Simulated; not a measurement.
# Geometry relaxation of CH₃Co (charge +1)

System: CH₃Co, charge +1, multiplicity 2, SMILES [CH3][Co+].
Method: UKS PBE0-D4/def2-TZVPP.

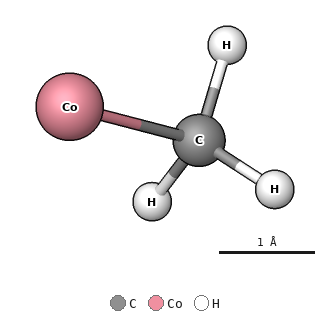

Fig. 1: The structure as given in the input (ball-and-stick view, seen at a tilt). Sticks mark near contacts. Bond lengths as drawn: C–Co 1.90 Å and C–H 1.11 Å.

## Key numbers

```tsv
quantity	value
outcome	converged
total energy	−38696.7119 eV
mean-field energy	−38696.6728 eV
⟨S²⟩	1.769
SCF solution under orbital rotations	stable
largest force (length of the vector) at the end	under 0.001 eV/Å
hardware	4 threads of AMD EPYC (Zen 4), 64 GiB of memory available, shared host
wall time	46 s (CPU time 2.9 min)
peak memory	0.47 GiB
```

⟨S²⟩ is 1.77 against 0.75 for a pure state: the solution is spin-contaminated.

## Input file
```yaml
crystal:
  periodic: [false, false, false]
  atoms:
    - { symbol: C, position_ang: [-1.50674907, 0.10516456, 0.34151173] }
    - { symbol: Co, position_ang: [0.34167272, -0.02319688, -0.07815563] }
    - { symbol: H, position_ang: [-1.65305036, -0.59898356, 1.18982015] }
    - { symbol: H, position_ang: [-1.65632878, 1.17388233, 0.61090992] }
    - { symbol: H, position_ang: [-2.02527451, -0.20072645, -0.59372616] }
magnetization:
  spin_polarized: true
  initial_magnetization: 1
total_charge: 1
basis:
  gaussian: { orbitals: def2-TZVPP }
hamiltonian:
  xc: pbe0
  dispersion: d4
relax:
  f_tol: 0.002
  max_steps: 150
```

Launch command:
```bash
dft run input.yaml --threads 4 --pin off --max-ram 10240MiB --backend cpu --events-out ev --progress --plain --runs-dir out
```

## Output
```
The last accepted step is kept in [file] (removed where the run ends without a failure and the disk answers)
Engine: dft, x86_64-unknown-linux-gnu
Functional definition: PBE0
  parameter a = 0.25
  parameter kappa = 0.804
  parameter beta = 0.06672455060314922
  exchange = (1 - a)*pbe_x(kappa = kappa, mu = beta*pi^2/3) + a*exact_x
  correlation = pbe_c(beta = beta)
928 factors; their error is unknown
mean field evaluation 1: about -38647.0101 eV, gradient 1.6e2 eV
mean field evaluation 2: about -37993.3736 eV, gradient 3.5e2 eV
mean field evaluation 4: about -38624.1813 eV, gradient 1.5e2 eV
mean field evaluation 8: about -38696.3380 eV, gradient 1.7e0 eV
mean field evaluation 16: about -38696.6460 eV, gradient 3.8e-2 eV
mean field evaluation 32: about -38603.5053 eV, gradient 1.1e2 eV
mean field evaluation 64: about -38696.4460 eV, gradient 1.1e0 eV
mean field evaluation 96: about -38696.6288 eV, gradient 2.2e-1 eV
mean field evaluation 128: about -38696.6259 eV, gradient 1.0e-1 eV
mean field evaluation 160: about -38696.1774 eV, gradient 5.4e-2 eV
mean field -38696.64727038 eV, -1422.0755576567 hartree, gradient 4.0e-6 eV, S^2 1.766020; 11 other end points of the search recorded, 0 dependent functions left out
the calculation of the forces begins
reference -38696.64730300 eV, -1422.0755588557 hartree; 18, 17 occupied and 119, 120 virtual orbitals, 928 factors
relax step   1: F+E_penalty+E_count = -38696.68568357 eV  Δ(F+E_penalty+E_count) = +0.000e0 eV  max|allowed force component| = 8.716e-1 eV/Å  Δτ_max = 0.0000 Å  (827 SCF iters, accepted)
these checks for a lower state are left out or cut short: starts, cluster_reference, orbital_swaps, neighbouring_geometries, increment
928 factors; their error is unknown
mean field -38696.66778444 eV, -1422.0763115347 hartree, gradient 1.8e-7 eV, S^2 1.766904; 0 other end points of the search recorded, 0 dependent functions left out
the calculation of the forces begins
reference -38696.66781707 eV, -1422.0763127340 hartree; 18, 17 occupied and 119, 120 virtual orbitals, 928 factors
relax step   2: F+E_penalty+E_count = -38696.70635146 eV  Δ(F+E_penalty+E_count) = -2.067e-2 eV  max|allowed force component| = 4.344e-1 eV/Å  Δτ_max = 0.0118 Å  (142 SCF iters, accepted)
these checks for a lower state are left out or cut short: starts, cluster_reference, orbital_swaps, neighbouring_geometries, increment
928 factors; their error is unknown
mean field evaluation 192: about -38696.6727 eV, gradient 9.2e-6 eV
mean field -38696.67267312 eV, -1422.0764911904 hartree, gradient 2.4e-7 eV, S^2 1.768459; 0 other end points of the search recorded, 0 dependent functions left out
the calculation of the forces begins
reference -38696.67270570 eV, -1422.0764923876 hartree; 18, 17 occupied and 119, 120 virtual orbitals, 928 factors
relax step   3: F+E_penalty+E_count = -38696.71161590 eV  Δ(F+E_penalty+E_count) = -5.264e-3 eV  max|allowed force component| = 6.982e-2 eV/Å  Δτ_max = 0.0108 Å  (143 SCF iters, accepted)
these checks for a lower state are left out or cut short: starts, cluster_reference, orbital_swaps, neighbouring_geometries, increment
928 factors; their error is unknown
mean field -38696.67281642 eV, -1422.0764964564 hartree, gradient 1.6e-7 eV, S^2 1.769032; 0 other end points of the search recorded, 0 dependent functions left out
the calculation of the forces begins
reference -38696.67284898 eV, -1422.0764976529 hartree; 18, 17 occupied and 119, 120 virtual orbitals, 928 factors
relax step   4: F+E_penalty+E_count = -38696.71188762 eV  Δ(F+E_penalty+E_count) = -2.717e-4 eV  max|allowed force component| = 9.911e-3 eV/Å  Δτ_max = 0.0035 Å  (145 SCF iters, accepted)
these checks for a lower state are left out or cut short: starts, cluster_reference, orbital_swaps, neighbouring_geometries, increment
928 factors; their error is unknown
mean field -38696.67277890 eV, -1422.0764950779 hartree, gradient 1.3e-7 eV, S^2 1.769259; 0 other end points of the search recorded, 0 dependent functions left out
the calculation of the forces begins
reference -38696.67281147 eV, -1422.0764962745 hartree; 18, 17 occupied and 119, 120 virtual orbitals, 928 factors
relax step   5: F+E_penalty+E_count = -38696.71187674 eV  Δ(F+E_penalty+E_count) = +1.087e-5 eV  max|allowed force component| = 2.361e-2 eV/Å  Δτ_max = 0.0019 Å  (136 SCF iters, rejected (line search))
these checks for a lower state are left out or cut short: starts, cluster_reference, orbital_swaps, neighbouring_geometries, increment
928 factors; their error is unknown
mean field evaluation 224: about -38696.6728 eV, gradient 2.0e-4 eV
mean field -38696.67281477 eV, -1422.0764963958 hartree, gradient 5.8e-6 eV, S^2 1.769125; 0 other end points of the search recorded, 0 dependent functions left out
the calculation of the forces begins
reference -38696.67284733 eV, -1422.0764975923 hartree; 18, 17 occupied and 119, 120 virtual orbitals, 928 factors
relax step   6: F+E_penalty+E_count = -38696.71189551 eV  Δ(F+E_penalty+E_count) = -7.897e-6 eV  max|allowed force component| = 9.770e-5 eV/Å  Δτ_max = 0.0010 Å  (73 SCF iters, accepted)
928 factors; their error is unknown
mean field evaluation 256: about -38604.7282 eV, gradient 1.1e2 eV
mean field evaluation 288: about -38696.6135 eV, gradient 4.7e-2 eV
mean field evaluation 320: about -38696.6684 eV, gradient 4.6e-1 eV
mean field evaluation 352: about -38696.6395 eV, gradient 2.3e-1 eV
```

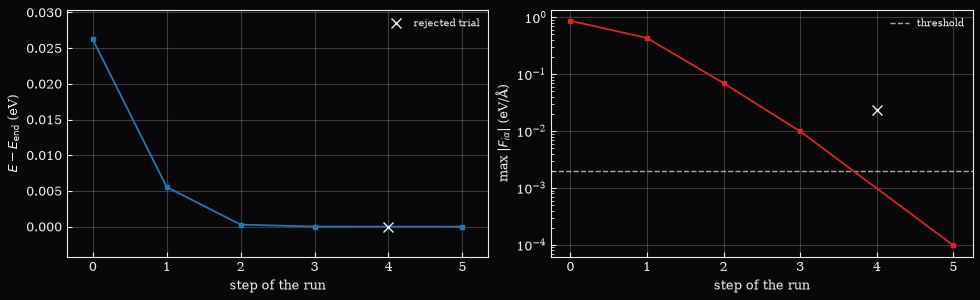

Fig. 2: Progress of the relaxation, step by step (the first geometry is step 0 here and step 1 in the log).

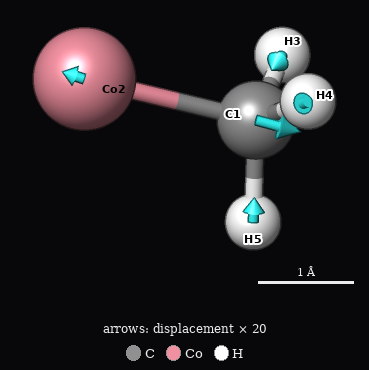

Fig. 3: The starting structure with the displacements as teal arrows, magnified 20 times (ball-and-stick view, seen at a tilt). The two geometries are laid on each other by the best rigid fit. The largest move after the best rigid fit is that of C1, 0.025 Å. By element the largest moves are C 0.025 Å, H 0.015 Å, Co 0.013 Å. Among the contacts that change: C1–Co2 1.900 → 1.938 Å, C1–H3 1.112 → 1.092 Å. After 5 geometry steps the energy has fallen by 0.026 eV. The largest force component goes from 0.87 to under 0.0001 eV/Å. The line search rejected the trial step at point 4 (counted from 0) and went back. (Atoms are counted from 1 in the order of the input.)

```
mean field -38696.67281477 eV, -1422.0764963958 hartree, gradient 5.8e-6 eV, S^2 1.769125; 11 other end points of the search recorded, 0 dependent functions left out
the calculation of the forces begins
reference -38696.67284733 eV, -1422.0764975923 hartree; 18, 17 occupied and 119, 120 virtual orbitals, 928 factors
Total energy: -38696.71192807 eV, -1422.0779337832 hartree
Atom 0 at    -1.531317     0.107482     0.346389 Å, force    -0.000082     0.000018     0.000004 eV/Å
Atom 1 at     0.354243    -0.025033    -0.079905 Å, force    -0.000026    -0.000028     0.000041 eV/Å
Atom 2 at    -1.648850    -0.589959     1.178236 Å, force     0.000098    -0.000018    -0.000010 eV/Å
Atom 3 at    -1.654752     1.160465     0.607545 Å, force     0.000009     0.000030    -0.000003 eV/Å
Atom 4 at    -2.019054    -0.196815    -0.581905 Å, force     0.000000    -0.000003    -0.000032 eV/Å
Dipole moment:     0.247961    -0.017421    -0.056066 e Å
```

## Trajectory as extended XYZ (Å, eV, eV/Å), 6 frames, from step=1 to step=6
```
5
Properties=species:S:1:pos:R:3:forces:R:3 step=1 energy=-38696.68568
C    -1.5067    0.1052    0.3415   -0.8716   0.0642   0.1937
Co    0.3417   -0.0232   -0.0782    0.2939  -0.0217  -0.0653
H    -1.6530   -0.5990    1.1898    0.1269   0.3769  -0.4689
H    -1.6563    1.1739    0.6109    0.1261  -0.5794  -0.1538
H    -2.0253   -0.2007   -0.5937    0.3246   0.1601   0.4943
5
Properties=species:S:1:pos:R:3:forces:R:3 step=2 energy=-38696.70635
C    -1.5166    0.1060    0.3435   -0.4344   0.0332   0.0952
Co    0.3417   -0.0234   -0.0779    0.2300  -0.0170  -0.0510
H    -1.6506   -0.5918    1.1809    0.0489   0.1130  -0.1440
H    -1.6545    1.1631    0.6082    0.0475  -0.1774  -0.0490
H    -2.0197   -0.1977   -0.5843    0.1080   0.0482   0.1488
5
Properties=species:S:1:pos:R:3:forces:R:3 step=3 energy=-38696.71162
C    -1.5272    0.1070    0.3457   -0.0698   0.0059   0.0146
Co    0.3519   -0.0244   -0.0799    0.0498  -0.0041  -0.0106
H    -1.6505   -0.5888    1.1774    0.0106  -0.0176   0.0168
H    -1.6551    1.1588    0.6074    0.0090   0.0236   0.0034
H    -2.0189   -0.1964   -0.5802    0.0005  -0.0079  -0.0242
5
Properties=species:S:1:pos:R:3:forces:R:3 step=4 energy=-38696.71189
C    -1.5305    0.1073    0.3464   -0.0099   0.0016   0.0012
Co    0.3546   -0.0248   -0.0803    0.0009  -0.0004   0.0002
H    -1.6498   -0.5897    1.1782    0.0040  -0.0031   0.0023
H    -1.6549    1.1601    0.6076    0.0031   0.0032   0.0001
H    -2.0191   -0.1968   -0.5815    0.0019  -0.0012  -0.0038
5
Properties=species:S:1:pos:R:3:forces:R:3 step=5 energy=-38696.71188 accepted=F
C    -1.5324    0.1076    0.3466    0.0236  -0.0050  -0.0015
Co    0.3538   -0.0250   -0.0798   -0.0021   0.0001   0.0006
H    -1.6484   -0.5900    1.1782   -0.0052  -0.0043   0.0065
H    -1.6542    1.1604    0.6075   -0.0063   0.0115   0.0033
H    -2.0185   -0.1969   -0.5820   -0.0100  -0.0023  -0.0089
5
Properties=species:S:1:pos:R:3:forces:R:3 step=6 energy=-38696.71190
C    -1.5313    0.1075    0.3464   -0.0001   0.0000   0.0000
Co    0.3542   -0.0250   -0.0799    0.0000   0.0000   0.0000
H    -1.6488   -0.5900    1.1782    0.0001   0.0000   0.0000
H    -1.6548    1.1605    0.6075    0.0000   0.0000   0.0000
H    -2.0191   -0.1968   -0.5819    0.0000   0.0000   0.0000
```
